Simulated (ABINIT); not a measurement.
**Rpa calculation of AlCl (part 1 of 4)**

AlCl (P6₃mc, 4 atoms in the cell), computed with Kohn-Sham DFT of a periodic cell, LDA, PseudoDojo NC SR LDA v0.4 stringent, RPA, no spin polarisation (ABINIT 10.8.3).

The structure was made by swapping elements on the sites of another compound; it need not be a known phase.

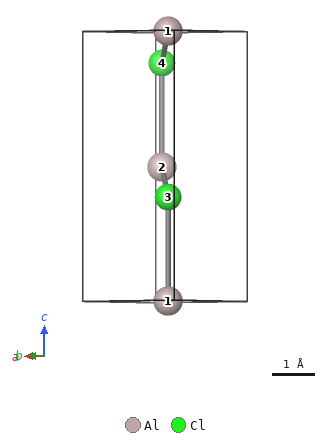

Figure 1. The input geometry (ball-and-stick view of the cell of the calculation, seen at an oblique angle; atoms are numbered from 1 in the order of the input). An atom can appear more than once, as a periodic image. Near neighbours in the periodic cell (some may lie outside the picture): Al has 4 Cl at 2.42 to 2.51 Å; Cl has 4 Al at 2.42 to 2.51 Å.

### Input file
```
# Datasets
ndtset 5

# Pseudopotentials
pp_dirpath "./"
pseudos "Al.upf, Cl.upf"

# Structure
acell 3.97988499 3.9798849828 6.52857966 Angstrom
rprim
     1.0000000000     0.0000000000     0.0000000000
    -0.4999999997     0.8660254040     0.0000000000
     0.0000000000     0.0000000000     1.0000000000
ntypat 2
znucl 13 17
natom 4
typat 1 1 2 2
xred
            1/3            2/3            0.0
            2/3            1/3            1/2
            1/3            2/3   0.3849999900
            2/3            1/3   0.8849999900

# Plane-wave basis
ecut 24.0

# k points
kptopt 1
ngkpt 4 4 2
nshiftk 1
shiftk 0.0 0.0 0.0
istwfk *1

# Exchange and correlation
ixc 7

# Bands and occupations
occopt 1

# SCF cycle
nstep 80
diemac 6.0

# Output
iomode 3
prteig 0
prtebands 0

# Dataset 1: ground state
nband1 10
tolvrs1 1.0e-12
prtden1 1
prtwf1 0

# Dataset 2: empty bands at fixed density
iscf2 -2
getden2 1
nband2 176
nbdbuf2 16
tolwfr2 1.0e-12
nstep2 120
prtden2 0

# Dataset 3: screening
optdriver3 3
getwfk3 2
nband3 74
ecuteps3 3.3
ecutwfn3 16.0
inclvkb3 2
gwcalctyp3 1
gwrpacorr3 1
nfreqim3 6

# Dataset 4: screening
optdriver4 3
getwfk4 2
nband4 114
ecuteps4 4.4
ecutwfn4 16.0
inclvkb4 2
gwcalctyp4 1
gwrpacorr4 1
nfreqim4 6

# Dataset 5: screening
optdriver5 3
getwfk5 2
nband5 160
ecuteps5 5.5
ecutwfn5 16.0
inclvkb5 2
gwcalctyp5 1
gwrpacorr5 1
nfreqim5 6
```

Launch command:
```bash
abinit run.abi > log 2>&1
```

### What the program printed
```
.Version 10.8.3 of ABINIT
 DATASET    1 : space group P6_3 m c (#186); Bravais hP (primitive hexag.)
================================================================================
 Values of the parameters that define the memory need for DATASET  1.
     intxc =       0    ionmov =       0      iscf =       7    lmnmax =       6
     lnmax =       6     mgfft =      60  mpssoang =       3    mqgrid =    3001
     natom =       4  nloc_mem =       1    nspden =       1   nspinor =       1
    nsppol =       1      nsym =      12    n1xccc =    2501    ntypat =       2
    occopt =       1   xclevel =       1
       mpw =        3405          nfft =       77760          nkpt =           8
================================================================================
================================================================================

 DATASET    2 : space group P6_3 m c (#186); Bravais hP (primitive hexag.)
================================================================================
 Values of the parameters that define the memory need for DATASET  2.
     intxc =       0    ionmov =       0      iscf =      -2    lmnmax =       6
     lnmax =       6     mgfft =      60  mpssoang =       3    mqgrid =    3001
     natom =       4  nloc_mem =       1    nspden =       1   nspinor =       1
    nsppol =       1      nsym =      12    n1xccc =    2501    ntypat =       2
    occopt =       1   xclevel =       1
       mpw =        3405          nfft =       77760          nkpt =           8
================================================================================
================================================================================

 DATASET    3 : space group P6_3 m c (#186); Bravais hP (primitive hexag.)
================================================================================
 Values of the parameters that define the memory need for DATASET  3.
     intxc =       0    ionmov =       0      iscf =       7    lmnmax =       6
     lnmax =       6     mgfft =      48  mpssoang =       3    mqgrid =    3001
     natom =       4  nloc_mem =       1    nspden =       1   nspinor =       1
    nsppol =       1      nsym =      12    n1xccc =    2501    ntypat =       2
    occopt =       1   xclevel =       1
       mpw =        1866          nfft =       43200          nkpt =           8
================================================================================
================================================================================

 DATASET    4 : space group P6_3 m c (#186); Bravais hP (primitive hexag.)
================================================================================
 Values of the parameters that define the memory need for DATASET  4.
     intxc =       0    ionmov =       0      iscf =       7    lmnmax =       6
     lnmax =       6     mgfft =      48  mpssoang =       3    mqgrid =    3001
     natom =       4  nloc_mem =       1    nspden =       1   nspinor =       1
    nsppol =       1      nsym =      12    n1xccc =    2501    ntypat =       2
    occopt =       1   xclevel =       1
       mpw =        1866          nfft =       43200          nkpt =           8
================================================================================
================================================================================

 DATASET    5 : space group P6_3 m c (#186); Bravais hP (primitive hexag.)
================================================================================
 Values of the parameters that define the memory need for DATASET  5.
     intxc =       0    ionmov =       0      iscf =       7    lmnmax =       6
     lnmax =       6     mgfft =      48  mpssoang =       3    mqgrid =    3001
     natom =       4  nloc_mem =       1    nspden =       1   nspinor =       1
    nsppol =       1      nsym =      12    n1xccc =    2501    ntypat =       2
    occopt =       1   xclevel =       1
       mpw =        1866          nfft =       43200          nkpt =           8
================================================================================
================================================================================

--------------------------------------------------------------------------------
------------- Echo of variables that govern the present computation ------------
--------------------------------------------------------------------------------
 -outvars: echo values of preprocessed input variables --------
            acell      7.5208926437E+00  7.5208926301E+00  1.2337227549E+01 Bohr
              amu      2.69815390E+01  3.54527000E+01
           diemac      6.00000000E+00
             ecut1     2.40000000E+01 Hartree
             ecut2     2.40000000E+01 Hartree
             ecut3     1.60000000E+01 Hartree
             ecut4     1.60000000E+01 Hartree
             ecut5     1.60000000E+01 Hartree
          ecuteps1     0.00000000E+00 Hartree
          ecuteps2     0.00000000E+00 Hartree
          ecuteps3     3.30000000E+00 Hartree
          ecuteps4     4.40000000E+00 Hartree
          ecuteps5     5.50000000E+00 Hartree
          ecutwfn1     0.00000000E+00 Hartree
          ecutwfn2     0.00000000E+00 Hartree
          ecutwfn3     1.60000000E+01 Hartree
          ecutwfn4     1.60000000E+01 Hartree
          ecutwfn5     1.60000000E+01 Hartree
           getden1          0
           getden2          1
           getden3          0
           getden4          0
           getden5          0
           getwfk1          0
           getwfk2          0
           getwfk3          2
           getwfk4          2
           getwfk5          2
        gwcalctyp1          0
        gwcalctyp2          0
        gwcalctyp3          1
        gwcalctyp4          1
        gwcalctyp5          1
        gwrpacorr1          0
        gwrpacorr2          0
        gwrpacorr3          1
        gwrpacorr4          1
        gwrpacorr5          1
             iscf1          7
             iscf2         -2
             iscf3          7
             iscf4          7
             iscf5          7
              ixc           7
           jdtset        1    2    3    4    5
         kptrlatt        4    0    0      0    4    0      0    0    2
          kptrlen      2.46744551E+01
            natom           4
            nband1         10
            nband2        176
            nband3         74
            nband4        114
            nband5        160
           nbdbuf1          0
           nbdbuf2         16
           nbdbuf3          0
           nbdbuf4          0
           nbdbuf5          0
           ndtset           5
          nfreqim1         -1
          nfreqim2         -1
          nfreqim3          6
          nfreqim4          6
          nfreqim5          6
            ngfft1         36      36      60
            ngfft2         36      36      60
            ngfft3         30      30      48
            ngfft4         30      30      48
            ngfft5         30      30      48
             nkpt           8
           npweps1          0
           npweps2          0
           npweps3        161
           npweps4        263
           npweps5        373
            nstep1         80
            nstep2        120
            nstep3         80
            nstep4         80
            nstep5         80
             nsym          12
           ntypat           2
        optdriver1          0
        optdriver2          0
        optdriver3          3
        optdriver4          3
        optdriver5          3
           prtden1          1
           prtden2          0
           prtden3          1
           prtden4          1
           prtden5          1
        prtebands           0
           prteig           0
            prtwf1          0
            prtwf2          1
            prtwf3          1
            prtwf4          1
            prtwf5          1
            rprim      1.0000000000E+00  0.0000000000E+00  0.0000000000E+00
                      -4.9999999970E-01  8.6602540400E-01  0.0000000000E+00
                       0.0000000000E+00  0.0000000000E+00  1.0000000000E+00
          spgroup         186
           tolvrs1     1.00000000E-12
           tolvrs2     0.00000000E+00
           tolvrs3     0.00000000E+00
           tolvrs4     0.00000000E+00
           tolvrs5     0.00000000E+00
           tolwfr1     0.00000000E+00
           tolwfr2     1.00000000E-12
           tolwfr3     0.00000000E+00
           tolwfr4     0.00000000E+00
           tolwfr5     0.00000000E+00
            typat      1  1  2  2
           xangst      3.1959770538E-09  2.2977876667E+00  0.0000000000E+00
                       1.9899424966E+00  1.1488938334E+00  3.2642898300E+00
                       3.1959770538E-09  2.2977876667E+00  2.5135031038E+00
                       1.9899424966E+00  1.1488938334E+00  5.7777929338E+00
            xcart      6.0395213364E-09  4.3421893856E+00  0.0000000000E+00
                       3.7604463249E+00  2.1710946928E+00  6.1686137743E+00
                       6.0395213364E-09  4.3421893856E+00  4.7498324828E+00
                       3.7604463249E+00  2.1710946928E+00  1.0918446257E+01
             xred      3.3333333333E-01  6.6666666667E-01  0.0000000000E+00
                       6.6666666667E-01  3.3333333333E-01  5.0000000000E-01
                       3.3333333333E-01  6.6666666667E-01  3.8499999000E-01
                       6.6666666667E-01  3.3333333333E-01  8.8499999000E-01
            znucl       13.00000   17.00000

================================================================================

 chkinp: Checking input parameters for consistency, jdtset=   1.

 chkinp: Checking input parameters for consistency, jdtset=   2.

 chkinp: Checking input parameters for consistency, jdtset=   3.

 chkinp: Checking input parameters for consistency, jdtset=   4.

 chkinp: Checking input parameters for consistency, jdtset=   5.

================================================================================
== DATASET  1 ==================================================================

--- !DatasetInfo
iteration_state: {dtset: 1, }
dimensions: {natom: 4, nkpt: 8, mband: 10, nsppol: 1, nspinor: 1, nspden: 1, mpw: 3405, }
cutoff_energies: {ecut:  24.0, pawecutdg:  -1.0, }
electrons: {nelect:   2.00000000E+01, charge:   0.00000000E+00, occopt:   1.00000000E+00, tsmear:   1.00000000E-02, }
meta: {optdriver: 0, ionmov: 0, optcell: 0, iscf: 7, paral_kgb: 0, }
...

 Exchange-correlation functional for the present dataset will be:
  LDA: Perdew-Wang 92 LSD fit to Ceperley-Alder data - ixc=7
  J.P.Perdew and Y.Wang, PRB 45, 13244 (1992)

 Real(R)+Recip(G) space primitive vectors, cartesian coordinates (Bohr,Bohr^-1):
 R(1)=  7.5208926  0.0000000  0.0000000  G(1)=  0.1329629  0.0767662  0.0000000
 R(2)= -3.7604463  6.5132841  0.0000000  G(2)=  0.0000000  0.1535324  0.0000000
 R(3)=  0.0000000  0.0000000 12.3372275  G(3)=  0.0000000  0.0000000  0.0810555
 Unit cell volume ucvol=  6.0434785E+02 bohr^3
 Angles (23,13,12)=  9.00000000E+01  9.00000000E+01  1.20000000E+02 degrees

 getcut: wavevector=  0.0000  0.0000  0.0000  ngfft=  36  36  60
         ecut(hartree)=     24.000   => boxcut(ratio)=   2.17051

--- Pseudopotential description ------------------------------------------------
- pspini: atom type   1  psp file is ./Al.upf
  13.00000   3.00000  180309                  znucl, zion, pspdat
12 -1012 2 -1 1854                            pspcod,pspxc,lmax,lloc,mmax
     nproj     2     2     2

- pspini: atom type   2  psp file is ./Cl.upf
  17.00000   7.00000  180309                  znucl, zion, pspdat
12 -1012 2 -1 1016                            pspcod,pspxc,lmax,lloc,mmax
     nproj     2     2     2

   3.78378659E+02                                ecore*ucvol(ha*bohr**3)
--------------------------------------------------------------------------------

================================================================================

--- !BeginCycle
iteration_state: {dtset: 1, }
solver: {iscf: 7, nstep: 80, nline: 4, wfoptalg: 0, }
tolerances: {tolvrs: 1.00E-12, }
...

     iter   Etot(hartree)      deltaE(h)  residm     vres2
 ETOT  1  -37.418929044401    -3.742E+01 1.784E-02 1.549E+01
 ETOT  2  -37.468421502592    -4.949E-02 1.334E-03 5.036E+00
 ETOT  3  -37.471055222896    -2.634E-03 7.894E-04 2.024E-01
 ETOT  4  -37.471667454689    -6.122E-04 5.421E-04 3.080E-02
 ETOT  5  -37.471971827645    -3.044E-04 2.100E-04 1.022E-02
 ETOT  6  -37.472126066784    -1.542E-04 1.483E-04 2.368E-03
 ETOT  7  -37.472205192393    -7.913E-05 5.577E-05 2.191E-04
 ETOT  8  -37.472246564808    -4.137E-05 4.365E-05 2.210E-03
 ETOT  9  -37.472268693635    -2.213E-05 1.550E-05 9.964E-04
 ETOT 10  -37.472279785161    -1.109E-05 1.094E-05 3.715E-05
 ETOT 11  -37.472285510000    -5.725E-06 4.122E-06 5.508E-05
 ETOT 12  -37.472288577845    -3.068E-06 3.200E-06 7.321E-05
 ETOT 13  -37.472289935454    -1.358E-06 1.465E-06 1.549E-03
 ETOT 14  -37.472291031948    -1.096E-06 7.603E-07 2.944E-04
 ETOT 15  -37.472291464590    -4.326E-07 3.985E-07 3.024E-04
 ETOT 16  -37.472291729537    -2.649E-07 1.914E-07 1.081E-04
 ETOT 17  -37.472291846538    -1.170E-07 1.101E-07 9.484E-05
 ETOT 18  -37.472291924427    -7.789E-08 4.101E-08 3.943E-07
 ETOT 19  -37.472291953429    -2.900E-08 3.353E-08 5.638E-06
 ETOT 20  -37.472291970114    -1.669E-08 1.080E-08 1.926E-06
 ETOT 21  -37.472291978303    -8.189E-09 8.455E-09 4.655E-07
 ETOT 22  -37.472291982446    -4.143E-09 2.913E-09 4.883E-07
 ETOT 23  -37.472291984624    -2.178E-09 2.042E-09 4.188E-09
 ETOT 24  -37.472291985686    -1.061E-09 7.423E-10 1.030E-07
 ETOT 25  -37.472291986310    -6.240E-10 7.149E-10 5.231E-08
 ETOT 26  -37.472291986637    -3.271E-10 2.058E-10 2.118E-08
 ETOT 27  -37.472291986801    -1.640E-10 1.826E-10 8.138E-09
 ETOT 28  -37.472291986887    -8.578E-11 5.356E-11 2.113E-09
 ETOT 29  -37.472291986929    -4.285E-11 4.878E-11 1.344E-09
 ETOT 30  -37.472291986951    -2.206E-11 1.513E-11 3.508E-09
 ETOT 31  -37.472291986962    -1.072E-11 1.473E-11 8.791E-09
 ETOT 32  -37.472291986967    -4.867E-12 4.542E-12 1.453E-08
 ETOT 33  -37.472291986972    -5.187E-12 3.100E-12 5.239E-09
 ETOT 34  -37.472291986973    -9.379E-13 1.302E-12 6.032E-09
 ETOT 35  -37.472291986974    -5.755E-13 1.079E-12 9.303E-09
 ETOT 36  -37.472291986974    -5.471E-13 3.103E-13 5.865E-09
 ETOT 37  -37.472291986975    -2.629E-13 3.956E-13 8.721E-09
 ETOT 38  -37.472291986976    -1.130E-12 4.168E-14 7.366E-10
 ETOT 39  -37.472291986976    -1.847E-13 2.112E-14 3.182E-10
 ETOT 40  -37.472291986976    -2.132E-13 7.119E-15 2.674E-10
 ETOT 41  -37.472291986976    -1.421E-13 4.039E-15 2.885E-10
 ETOT 42  -37.472291986976    -2.061E-13 1.684E-15 2.720E-10
 ETOT 43  -37.472291986976     1.208E-13 3.751E-16 1.053E-10
 ETOT 44  -37.472291986976     2.345E-13 3.882E-16 1.029E-13

 At SCF step   44       vres2   =  1.03E-13 < tolvrs=  1.00E-12 =>converged.

 Cartesian components of stress tensor (hartree/bohr^3)
  sigma(1 1)= -5.45944194E-04  sigma(3 2)=  0.00000000E+00
  sigma(2 2)= -5.45944193E-04  sigma(3 1)=  0.00000000E+00
  sigma(3 3)= -4.45942736E-04  sigma(2 1)= -6.81591650E-13
```

The ABINIT run behind this (4 atoms in its input) took 11 min on one thread of Arm Neoverse V1. The host was shared, so the time is rough.
